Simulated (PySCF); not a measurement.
**F₄GeH₆P₂ (trans-Ge(PH3)2F4): density, localisation and related maps**

The calculation's input:

```
{"job": {"kind": "uv", "xc": "CAM-B3LYP", "basis": "def2-SVPD", "ip": false, "nstates": 15}, "charge": 0, "multiplicity": 1}
Ge     0.024318    -0.028009     0.000805
P      0.012991    -0.030088     2.469637
H      0.383247     1.173239     3.113308
H      0.871028    -0.954742     3.106950
H     -1.214367    -0.309825     3.113900
P     -0.011505     0.024562    -2.466103
H      1.177243     0.371406    -3.149066
H     -0.920153     0.957583    -3.014180
H     -0.384542    -1.153109    -3.154300
F      1.796119    -0.031115     0.040297
F     -1.749557    -0.019093    -0.037588
F      0.030645     1.746522    -0.025332
F      0.015154    -1.799431     0.023861
```

Run with:

```sh
OMP_NUM_THREADS=1 python probes_run.py task.json out
```

Geometry: PBE0-D3(BJ)/def2-SVP.

The calculation used CAM-B3LYP/def2-SVPD, SCF density, gas phase (PySCF).

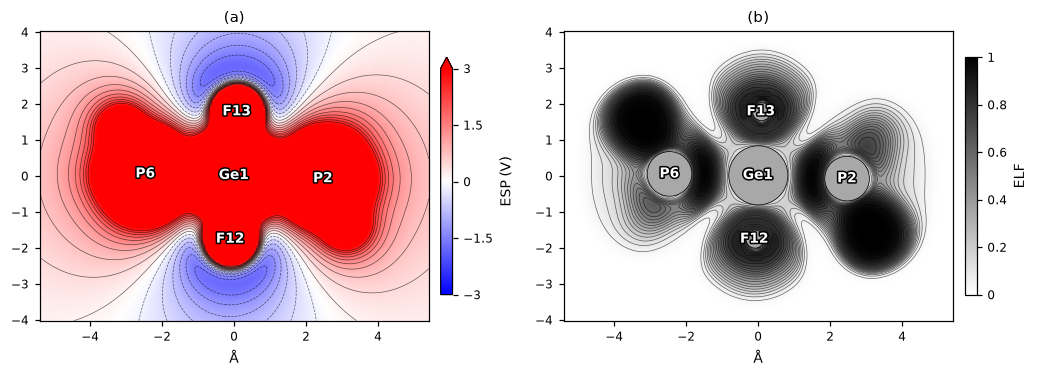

Figure 1. (a) electrostatic potential; (b) ELF on the plane of atoms P2, Ge1 and F13. Grey discs cover the atomic cores in the ELF map.

Question: Interpret the plot.

Answer: The section cuts through Ge, P and F sites.
Ge–F (1.77 Å): the ELF peaks at about 0.85 in the valence shell of F, 0.6 Å from its nucleus, and is about 0.25 at the midpoint.
Ge–P (2.47 Å): the ELF peaks at about 1 between the atoms, as expected for a covalent bond.
The ELF also peaks beside F12 and F13, away from the bonds: lone-pair regions.
In this plane, outside the dense part of the molecule, the potential is most negative (−1.8 V) near F13.

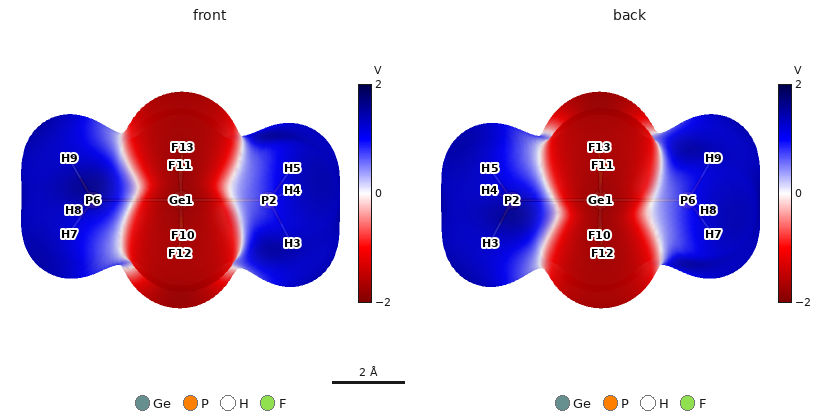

Figure 2. The molecular electrostatic potential painted on the density surface at 0.002 e/bohr³, seen from the front and from behind; red is negative and blue positive.

Question: Which sites attract a positive test charge, and which a negative one?

Answer: A positive charge is drawn to the negative regions and a negative charge to the positive ones. The most negative region (about −1.7 V) lies over F10, F11, F12 and F13, the most positive (about +1.6 V) over P2 and P6.

The TDDFT CAM-B3LYP/def2-SVPD run behind this (13 atoms in its input) took 1.7 min (wall time) on one thread of Arm Neoverse V1, with a peak memory of 1.2 GiB. The host was shared with other jobs.
